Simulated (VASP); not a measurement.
# Band structure of bilayer of bismuthene

Bilayer of bismuthene, a = 4.276 Å in the plane. The bands below were taken from a PBE calculation by VASP (a plane-wave cutoff of 350 eV and 9 × 9 × 1 k-points). Dots are the computed points. Zero is the top of the valence band.

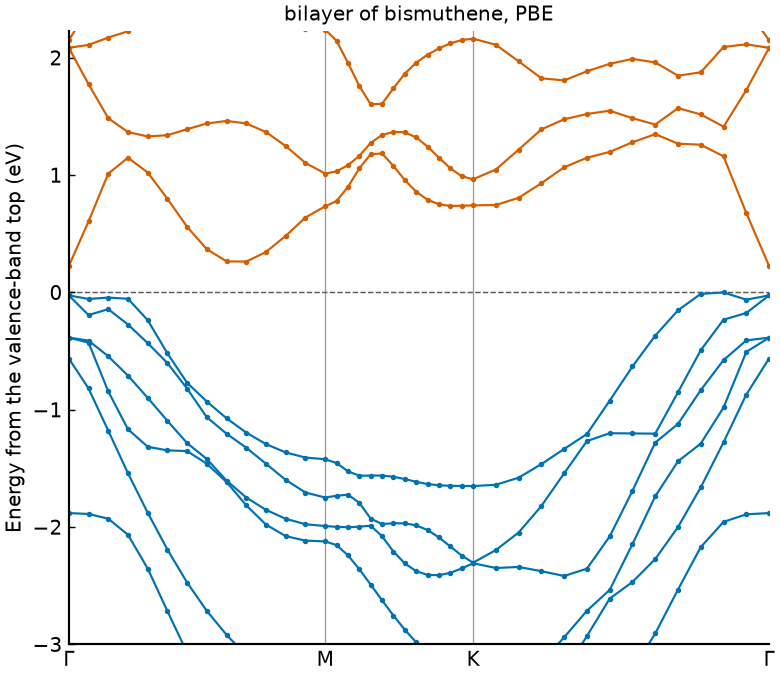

**Where on the path is the highest filled state?** Between Γ and K (about 15 % of the way from Γ).

**Where is the bottom of the conduction band?** At Γ.

**Is the gap on this path direct, and how large is it?** Indirect, 0.23 eV; the smallest vertical gap is 0.25 eV.

Spin–orbit coupling is left out.

The run (VASP, SCF and bands, PBE+D3(BJ), Bi, 4 atoms, k-mesh 9×9×1, cutoff 350 eV) took 41 s on 4 MPI ranks of AMD EPYC 7R43 (Zen 3), shared host.
